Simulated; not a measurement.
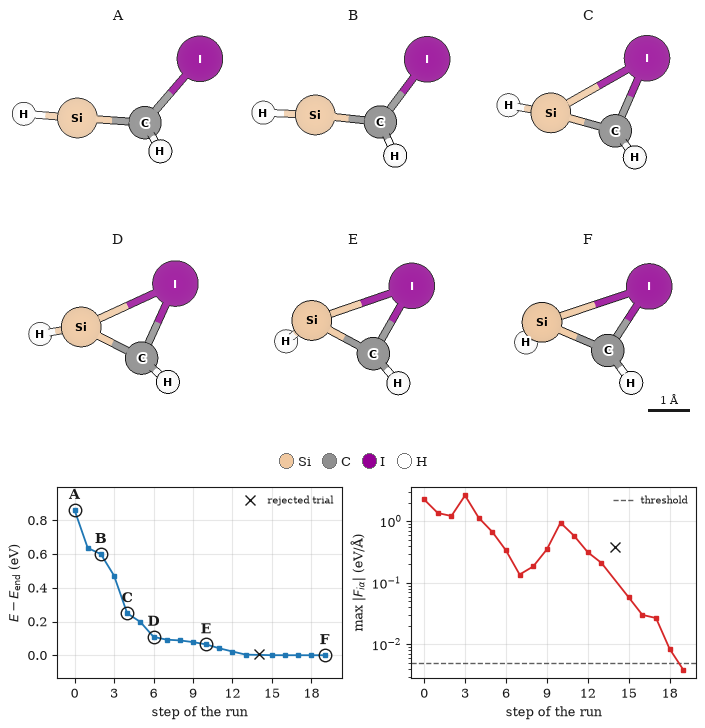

Frames of a relaxation of CH₂ISi (charge +1), marked on the history of the run. The picture is a ball-and-stick view, seen at a tilt.

Computed with RKS PBE0-D4/def2-TZVP. Set-up: force threshold 0.005 eV/Å; at most 200 steps.

Describe the path.

The largest move after the best rigid fit is that of an H atom, 0.85 Å. By element the largest moves are H 0.85 Å, Si 0.75 Å, I 0.57 Å, C 0.23 Å. Some distances before and after: I–Si 3.399 → 2.912 Å, C–I 2.141 → 2.037 Å, H–Si 1.450 → 1.507 Å, C–Si 1.753 → 1.787 Å. Bond angles that change, for instance: C–Si–H 172.8° → 96.5°, Si–C–I 121.3° → 99.0°, Si–C–H 123.9° → 142.0°. The energy falls by 0.861 eV in 18 accepted moves (19 points after the start). Largest force component: 2.3 eV/Å at the start, 0.0039 eV/Å at the end. The line search rejected the trial step at point 14 of the run, counted from 0. From step 0 to 2: the I atom moves most (0.21 Å), energy −0.262 eV. From step 2 to 4: the I atom moves most (0.40 Å), energy −0.351 eV. From step 4 to 6: the Si atom moves most (0.24 Å), energy −0.140 eV. From step 6 to 10: an H atom moves most (0.32 Å), energy −0.045 eV. From step 10 to 19: the Si atom moves most (0.13 Å), energy −0.064 eV.

Run time: the PBE0-D4/def2-TZVP relaxation behind this (5 atoms in its input) needed 51 s (wall time) on 2 threads of Arm Neoverse V1. The command was `dft run in.yaml --threads 2 --pin off --events-out ev --progress --plain --max-ram 4352MiB`. The host was shared with other jobs. The program was a development build.
